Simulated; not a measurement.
## Simulated STM of Pd(110)-(3x1)-Au surface alloy: images and spectra

Plane-wave DFT, PBE, built-in PAW; Tersoff-Hamann images.

In the Tersoff-Hamann model the current follows the density of the states between the Fermi level and the bias, at the tip's place. That density is a faint tail, so the mesh is dense, empty bands are added and converged tightly, and narrow windows give the spectrum.

input.yaml

```yaml
crystal:
  lattice:
    - [3.89, 0.0, 0.0]
    - [0.0, 8.2519361364, 0.0]
    - [0.0, 0.0, 22.8012907576]
  atoms:
    - { symbol: Pd, position: [0.0, 1.7e-09, 0.3727859133] }
    - { symbol: Pd, position: [0.0, 0.3333333317, 0.3727859133] }
    - { symbol: Pd, position: [0.0, 0.6666666667, 0.3727859133] }
    - { symbol: Pd, position: [0.5, 0.1666666667, 0.4331036692] }
    - { symbol: Pd, position: [0.5, 0.5000000017, 0.4331036692] }
    - { symbol: Pd, position: [0.5, 0.8333333317, 0.4331036692] }
    - { symbol: Pd, position: [0.0, 4.12516e-05, 0.4950694372] }
    - { symbol: Pd, position: [0.0, 0.3332920817, 0.4950694372] }
    - { symbol: Pd, position: [0.0, 0.6666666667, 0.4955398644] }
    - { symbol: Pd, position: [0.5, 0.1666666667, 0.5586846464] }
    - { symbol: Pd, position: [0.5, 0.4996656886, 0.5593645557] }
    - { symbol: Pd, position: [0.5, 0.8336676447, 0.5593645557] }
    - { symbol: Pd, position: [0.0, 0.0016022743, 0.6164856363] }
    - { symbol: Pd, position: [0.0, 0.331731059, 0.6164856363] }
    - { symbol: Au, position: [0.0, 0.6666666667, 0.6217840364] }
kpoints:
  mp_grid: { grid: [16, 8, 1] }
hamiltonian:
  xc: pbe
scf:
  occupations: { method: fermi_dirac, width: 0.05 }
  convergence: { dr2_threshold: 1.0e-09 }
  n_extra_bands: 30
efield:
  axis: 3
  dipole_correction: true
  ramp_position: 0.97
  ramp_width: 0.06
output:
  band_densities:
    - { e_range: [-0.2, 0] }
    - { e_range: [-0.7, 0] }
    - { e_range: [-1.5, 0] }
    - { e_range: [0, 0.2] }
    - { e_range: [0, 0.7] }
    - { e_range: [0, 1.5] }
    - { e_range: [-2.0, -1.8] }
    - { e_range: [-1.8, -1.6] }
    - { e_range: [-1.6, -1.4] }
    - { e_range: [-1.4, -1.2] }
    - { e_range: [-1.2, -1.0] }
    - { e_range: [-1.0, -0.8] }
    - { e_range: [-0.8, -0.6] }
    - { e_range: [-0.6, -0.4] }
    - { e_range: [-0.4, -0.2] }
    - { e_range: [0.2, 0.4] }
    - { e_range: [0.4, 0.6] }
    - { e_range: [0.6, 0.8] }
    - { e_range: [0.8, 1.0] }
    - { e_range: [1.0, 1.2] }
    - { e_range: [1.2, 1.4] }
    - { e_range: [1.4, 1.6] }
    - { e_range: [1.6, 1.8] }
    - { e_range: [1.8, 2.0] }
  band_residual_tolerance: 0.0001
  dos: { projected: true, e_range: [-5, 4] }
  write_potential: true
  write_density: true
  volumetric_format: npy
```

Run with:

```
$ dft run input.yaml --threads 4 --pin off --max-ram 6144MiB --backend cpu --events-out ev --progress --plain --runs-dir out
```

Q: Predict the density of states against energy.

An odd count of 271 valence electrons without spin polarisation leaves states at the Fermi level.

By hand: a state at energy E under a flat barrier decays with κ = 0.512 √(barrier in eV) Å⁻¹. For the window at +0.2 V the mean barrier is 4.90 − (+0.10) = 4.80 eV, so κ = 1.12 Å⁻¹ for states at the zone centre; the fit gives 1.16 Å⁻¹. It is larger, as for states with momentum along the surface, which decay faster.

Numbers from this step:

```yaml
work_function_upper_face: 4.901 eV
work_function_lower_face: 4.733 eV
dipole_along_the_normal: -0.02984 e·Å
decay_constant_at_minus_0p2_v: 1.310 Å⁻¹
decay_constant_at_minus_0p7_v: 1.303 Å⁻¹
decay_constant_at_minus_1p5_v: 1.304 Å⁻¹
decay_constant_at_plus_0p2_v: 1.161 Å⁻¹
decay_constant_at_plus_0p7_v: 1.097 Å⁻¹
decay_constant_at_plus_1p5_v: 1.099 Å⁻¹
step_between_the_vacuum_levels: 0.1682 eV
```

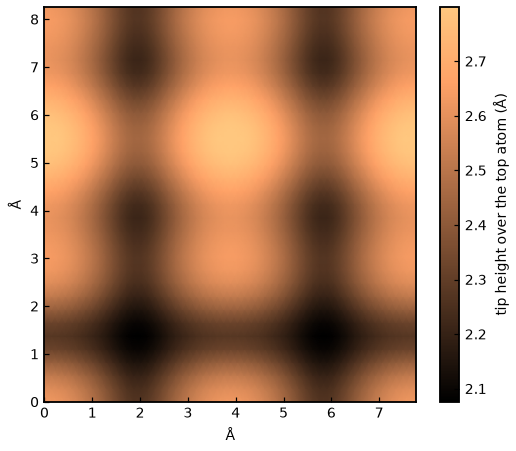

Tip height over the top atom over a1 and a2. Constant current at the density 8.794e-05 e/Å^3, sample bias +0.2 V. The cell is repeated, with its origin at the lower left corner.

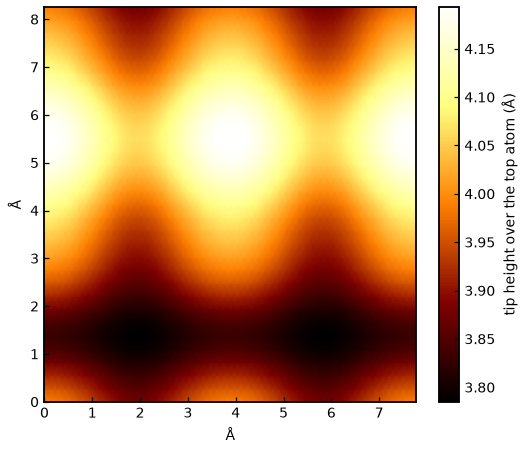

Constant current at the density 2.755e-06 e/Å^3, sample bias +0.2 V.

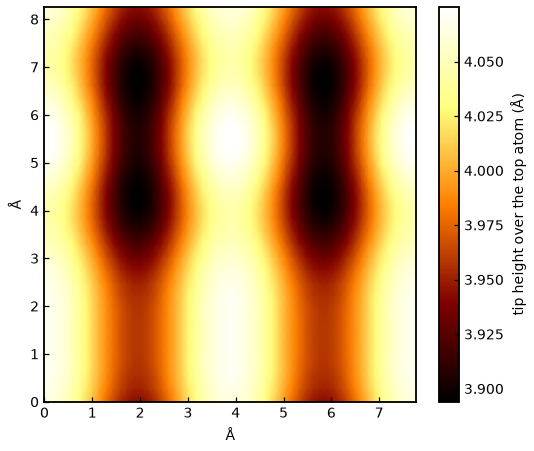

Constant current at the density 5.288e-05 e/Å^3, sample bias +1.5 V.

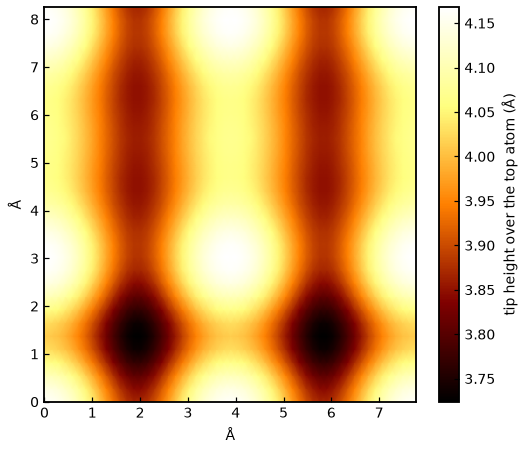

Constant current at the density 1.693e-06 e/Å^3, sample bias -0.2 V.

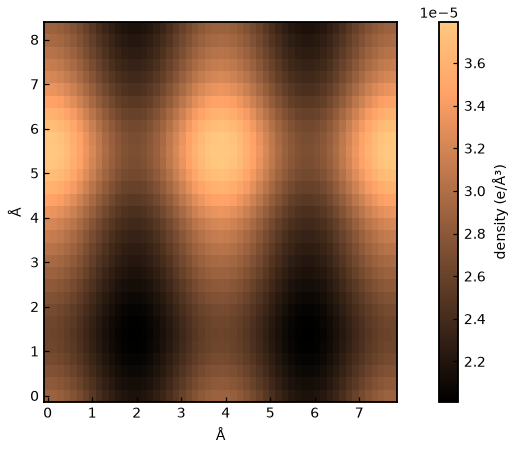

Density over a1 and a2. Constant height 4 Å over the top atom, sample bias +0.7 V.

Table of local density of states 4 A over the top atom by energy, zero at the Fermi level; values in e/(Å³ eV):

```csv
energy (eV),mean over the cell,over Au (atom 15),over Pd (atom 13)
-1.90,3.4e-6,8.3e-6,1.9e-6
-1.70,5.3e-6,1.1e-5,3.7e-6
-1.50,3.5e-6,4.3e-6,3.9e-6
-1.30,6.4e-6,1.3e-5,4.9e-6
-1.10,9.3e-6,1.5e-5,8.9e-6
-0.90,1.2e-5,2.4e-5,1.1e-5
-0.70,1.9e-5,2.1e-5,2.6e-5
-0.50,1.1e-5,1.8e-5,1.3e-5
-0.30,9.3e-6,1.2e-5,1.3e-5
-0.10,8.5e-6,1.0e-5,1.3e-5
0.10,1.4e-5,2.2e-5,1.3e-5
0.30,6.0e-5,7.2e-5,6.6e-5
0.50,3.9e-5,6.0e-5,3.9e-5
0.70,3.3e-5,4.0e-5,4.0e-5
0.90,3.6e-5,3.4e-5,4.6e-5
1.10,3.6e-5,3.2e-5,4.5e-5
1.30,3.0e-5,3.6e-5,3.4e-5
1.50,2.2e-5,2.4e-5,2.7e-5
1.70,3.1e-5,3.6e-5,3.5e-5
1.90,2.0e-5,2.5e-5,2.4e-5
```

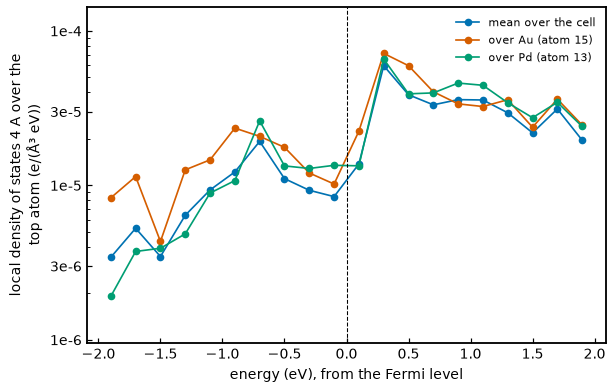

Local density of states 4 A over the top atom against energy.

States from -1.5 to 0 eV. Planar mean of the window's density against height over the top atom:

```csv
height over the top atom (Å),planar mean of the window's density (e/Å³)
1.50,0.0102
1.75,0.00532
2.00,0.00277
2.25,0.00145
2.50,7.6e-4
2.75,4.0e-4
3.00,2.1e-4
3.25,1.1e-4
3.50,5.7e-5
3.75,3.0e-5
4.00,1.6e-5
4.25,8.1e-6
4.50,4.2e-6
4.75,2.2e-6
5.00,1.1e-6
5.25,5.9e-7
5.50,3.1e-7
5.75,1.6e-7
6.00,8.4e-8
6.25,4.4e-8
6.50,2.3e-8
6.75,1.2e-8
7.00,6.3e-9
```

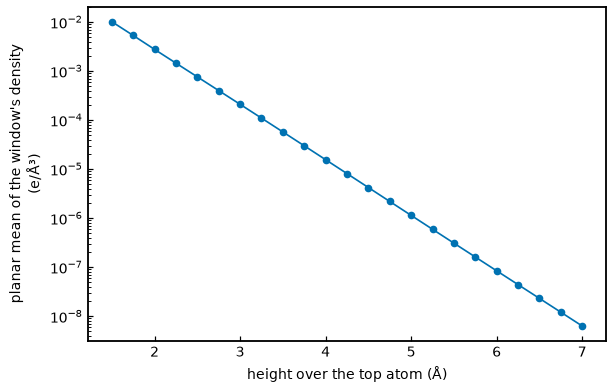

Planar mean of the window's density against height over the top atom.

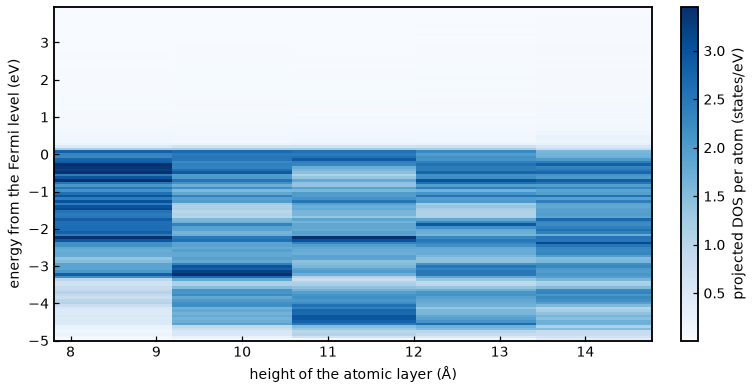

Projected DOS per atom over height of the atomic layer and energy from the Fermi level. Layers: Pd3 Pd3 Pd3 Pd3 Pd2Au from below.

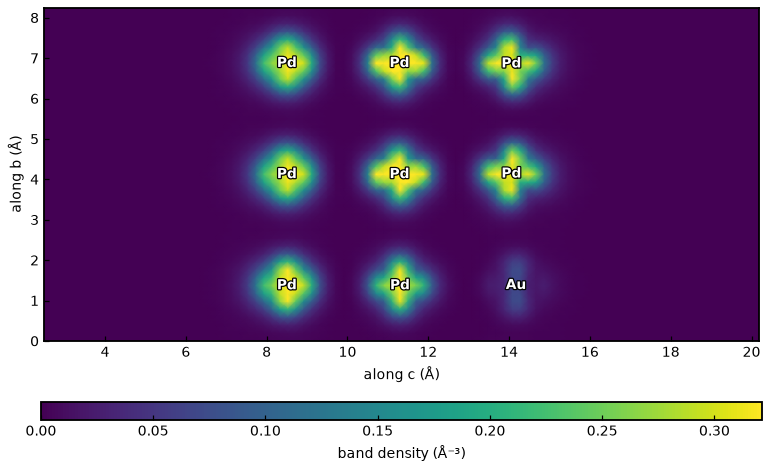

Band density in the cb plane at fractional x = 0.000, with atoms of Pd and Au within 0.2 Å of it. The map starts off the cell's origin, so that atoms lie inside it. The far vacuum is left out of the map.

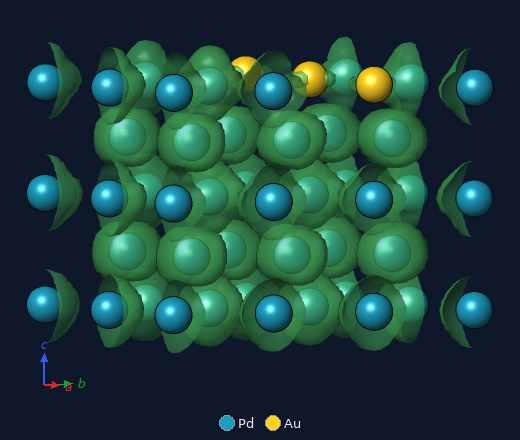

Surface of band density = 0.056 Å⁻³, which holds about 70 % of the integral of its size. 2×1×1 cells are drawn.

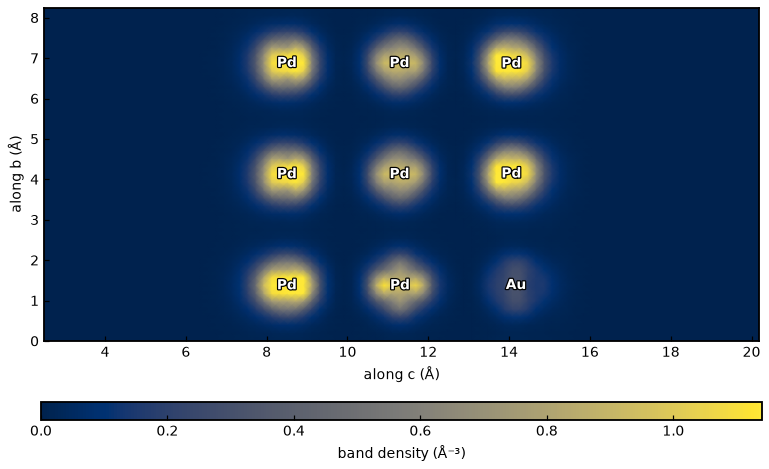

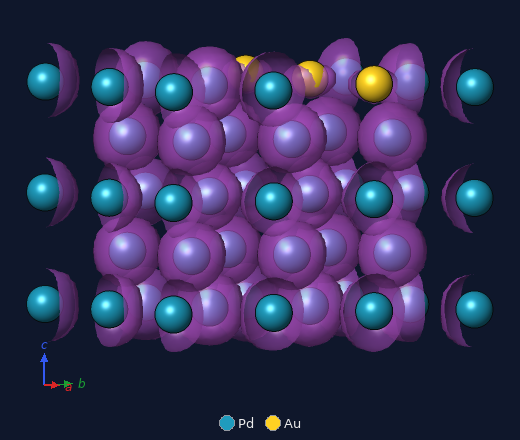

Surface of band density = 0.19 Å⁻³, which holds about 70 % of the integral of its size. 2×1×1 cells are drawn.

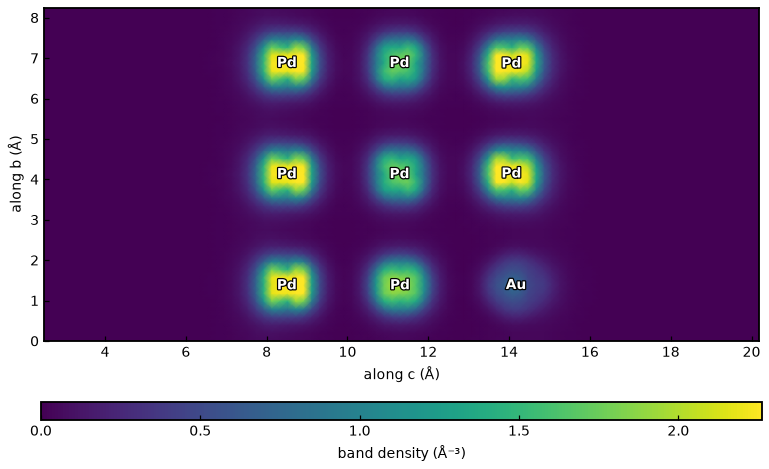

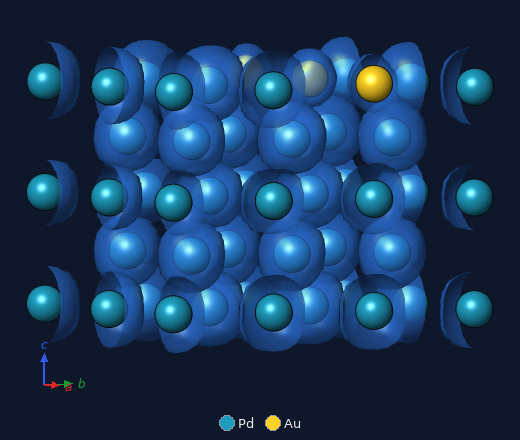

Surface of band density = 0.33 Å⁻³, which holds about 70 % of the integral of its size. 2×1×1 cells are drawn.

Wall times in the study that this comes from, which may hold more runs than are used here (PBE, Pd14Au, 15 atoms, cutoff 420 eV), all on 4 threads of Intel Xeon Platinum 8488C (Sapphire Rapids), shared host:

| run | k-mesh | wall time |
| --- | --- | --- |
| relaxation of atoms | 7×4×1 | 1.9 min |
| SCF and DOS | 16×8×1 | 2.7 min |
| SCF (altered settings) | 4×2×1 | 18 s |
| SCF (altered settings) | 16×8×1 | 2.5 min |

[Logs are printed without paths, hosts, clocks, repeated set-up lines and the standing remarks that a program may print on its own settings, such as how far it seeks lower states.]

[Hosts, paths, dates, database ids (printed as entryN), source tags and the programs' standing remarks are cut or masked in the printed files.]
